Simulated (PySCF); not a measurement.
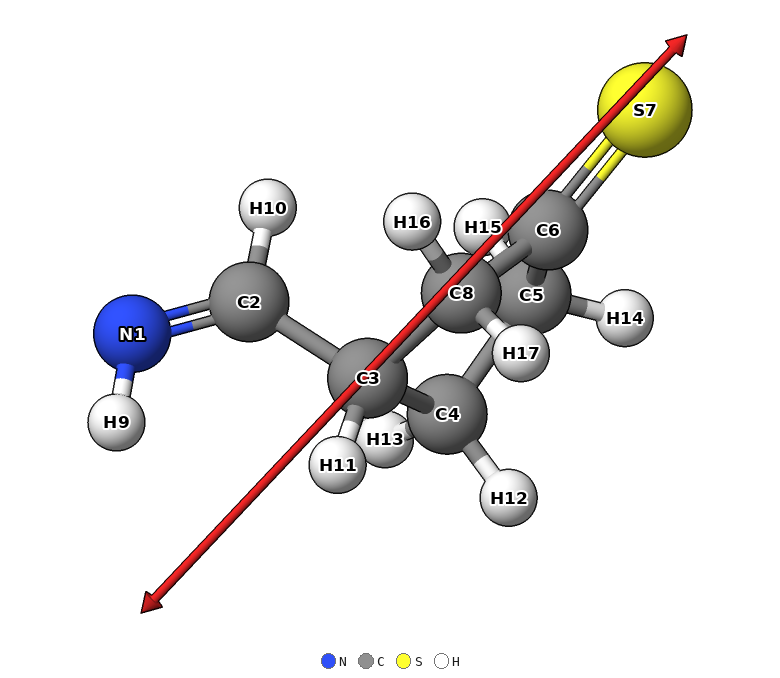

The double arrow shows the direction of the transition dipole to excited singlet state 5 (its length means nothing). Computed geometry: GFN2-xTB optimisation. No frequency run is at hand to confirm it as a minimum. Properties computed with TDDFT PBE0/def2-SVPD, vertical, gas phase, core orbitals frozen in the response (PySCF 2.14.0).

### How is the transition polarised?

Nearly parallel to the C6–S7 bond.

### Where does the transition lie, and how strong is it?

5.50 eV (225 nm), oscillator strength 0.25, mainly HOMO−2 → LUMO (weight 0.85); transition dipole 3.44 D.

The TDDFT PBE0/def2-SVPD run behind this (17 atoms in its input) took 39 s (wall time) on one thread of Arm Neoverse V1, with a peak memory of 0.97 GiB. The host was shared with other jobs, which can slow a run.
